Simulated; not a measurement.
## Strength of the Ge–C bond: CH8Ge2O2 → GeH2(CH2)(OH) + GeH2(OH)

Species: CH8Ge2O2 `[OH][GeH2][CH2][GeH2][OH]`, singlet; GeH2(CH2)(OH), doublet; GeH2(OH), doublet. 

Shapes, held fixed at every level: PBE0-D4/def2-TZVP. Flexible molecules stand in one conformer, not always the lowest. Programs: an electronic-structure code. Electronic energies: no zero-point or thermal term.

```csv
level,kind,ΔE (kJ/mol),less CCSD(T)/def2-TZVPP
HF/def2-TZVPP,Hartree–Fock,+248.1,-123.9
PBE-D4/def2-TZVPP,GGA,+353.0,-19.0
r2SCAN-D4/def2-TZVPP,meta-GGA,+339.1,-32.9
B3LYP-D4/def2-TZVPP,global hybrid,+345.6,-26.4
wB97M-V/def2-TZVPP,range-separated hybrid,+366.2,-5.8
CCSD/def2-TZVPP,coupled cluster or CI,+360.8,-11.2
CCSD(T)/def2-TZVPP,coupled cluster or CI,+372.0,0.0
```

The highest level, CCSD(T)/def2-TZVPP, gives ΔE = +372.0 kJ/mol; the levels span +248.1 to +372.0. The column of differences is taken from that level and isn't an error. Hartree–Fock misses the correlation of the pair that is broken and comes out low. No measured value is set beside it here. Open shells run unrestricted unless RO is named. Relativity is left out for Ge unless named. Correlated rows may include outer-core shells of Ge, which these sets cover unevenly.

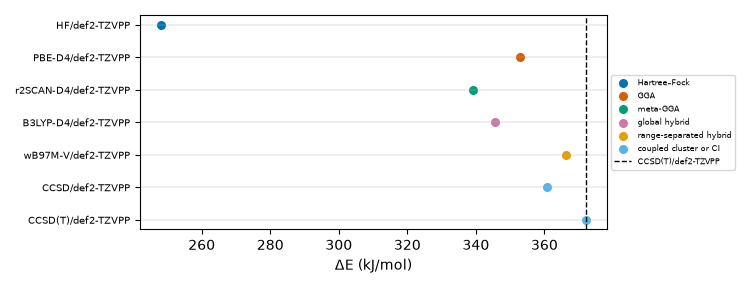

The values of the table, level by level.

Timing: 17 timed runs behind this (inputs of 5 to 13 atoms) took 1.4 s to 2.8 min of wall time each (median 11 s), on 2 to 4 threads of AMD EPYC 7R13 or Arm Neoverse V1 (where recorded), plus one NVIDIA H100 GPU for 5 of the runs. Some hosts and some GPUs were shared, and the program was a development build.
